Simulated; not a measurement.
# Into the barrier: Pt/LiH/Pt

The density of states of Pt/LiH/Pt, layer by layer along the current (PBE). Dotted lines bound the barrier, the dashed one is the Fermi level; the scale's end colour stands for higher values too. The parts are Pt fcc (111), LiH rock salt (111) and Pt fcc (111). To fit on one net, parts of the stack are strained in the plane by up to 1.0 %. Spin–orbit coupling is left out. The barrier's end planes leave it with Li₅H₄ in the cell rather than whole units of LiH. The stack stands between vacuum, so its outermost layers are free surfaces.

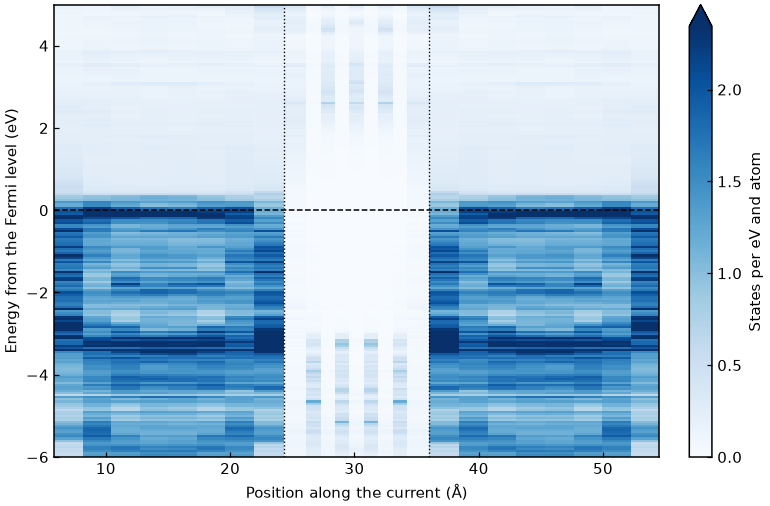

Within 0.15 eV of the Fermi level the layers inside both electrodes have about 1.9 states per eV and atom; the barrier's first layer has 0.041 (Li), its last one 0.041 (Li), and those between them 0.00067 to 0.0048 (H) and 0.0010 to 0.0039 (Li). States of a metal reach a little way into an insulator beside it; here few of them are left in the middle.

Values given without a source come from calculations.

The run (SCF, transmission and DOS, PBE, Li5H4Pt16, 25 atoms, k-mesh 12×12×1, cutoff 420 eV) took 3 min on 4 threads of Arm Neoverse N1, shared host.
